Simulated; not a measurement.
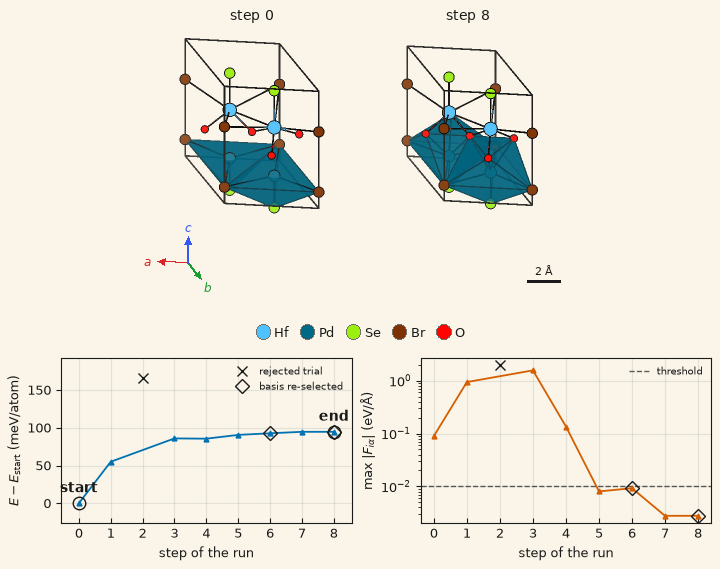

First and last geometry of a relaxation of crystalline Hf₂Pd₂Se₂Br₂O₃ (a generated structure, set up in P6mm), with the history of the run. Style: polyhedral. Shown: the cell of the calculation, from a free direction.

The run lets cell and atoms move.

Method: Kohn-Sham DFT of a periodic cell, PBE, built-in PAW.

The input:
```yaml
crystal:
  lattice:
    - [5.75899, 0.0, 0.0]
    - [-2.87949, 4.98743, 0.0]
    - [0.0, 0.0, 8.52547]
  atoms:
    - { symbol: Hf, position: [0.33333, 0.66667, 0.54201] }
    - { symbol: Hf, position: [0.66667, 0.33333, 0.54201] }
    - { symbol: Pd, position: [0.33333, 0.66667, 0.1288] }
    - { symbol: Pd, position: [0.66667, 0.33333, 0.1288] }
    - { symbol: Se, position: [0.33333, 0.66667, 0.85572] }
    - { symbol: Se, position: [0.66667, 0.33333, 0.85572] }
    - { symbol: Br, position: [0.0, 0.0, 0.13895] }
    - { symbol: Br, position: [0.0, 0.0, 0.65384] }
    - { symbol: O, position: [0.5, 0.0, 0.42963] }
    - { symbol: O, position: [0.0, 0.5, 0.42963] }
    - { symbol: O, position: [0.5, 0.5, 0.42963] }
hamiltonian:
  xc: pbe
  pseudopotentials: { kind: paw }
kpoints:
  mp_grid: { grid: [4, 4, 3] }
scf:
  occupations: { method: fermi_dirac, width: 0.05 }
output:
  forces: true
  stress: true
  eigenvalues: true
relax:
  f_tol: 0.01
  max_steps: 40
  cell: { stress_tol: 0.05, p_target: 10.0 }
```

Run as
```bash
dft run input.yaml --threads 8 --pin off --max-ram 20480MiB --backend cpu --events-out ev --progress --plain --runs-dir out
```

Q: Did the run converge, and what did it change?

A: It converged. Over 5 accepted moves (8 points after the start) the energy rises by 94.6 meV per atom. With the target pressure of 10 GPa, the enthalpy E + pV changes by −154 meV per atom. Largest force component: 0.09 eV/Å at the start, 0.0028 eV/Å at the end. The pressure goes from −0.08 to 9.99 GPa. The line search rejected the trial step at point 2 of the run. At 2 points the geometry stayed and the basis and grid were re-selected for the new cell (energy shift of 2.2 meV per atom at most each time). The largest moves relative to the cell, 0.19 Å, are those of O atoms. By element the largest moves are O 0.19 Å, Pd 0.17 Å, Se 0.08 Å, Hf 0.02 Å, Br 0.01 Å. Cell: a = b 5.759 → 5.383 Å (−6.5 %), c 8.525 → 8.012 Å (−6.0 %). Volume −17.9 %. Near-neighbour distances that change, for instance: O–Pd 3.056 → 2.579 Å, Br–Hf 3.459 → 3.230 Å, Br–Pd 3.326 → 3.109 Å, Hf–Hf 3.325 → 3.108 Å. Bond angles that change, for instance: Hf–O–Hf 120.1° → 108.9°. The space group stays P6mm (No. 183). Cost: 17 s on 8 threads of Intel(R) Xeon(R) 6975P-C (Granite Rapids), with other jobs on the host, peak memory 1.2 GiB.
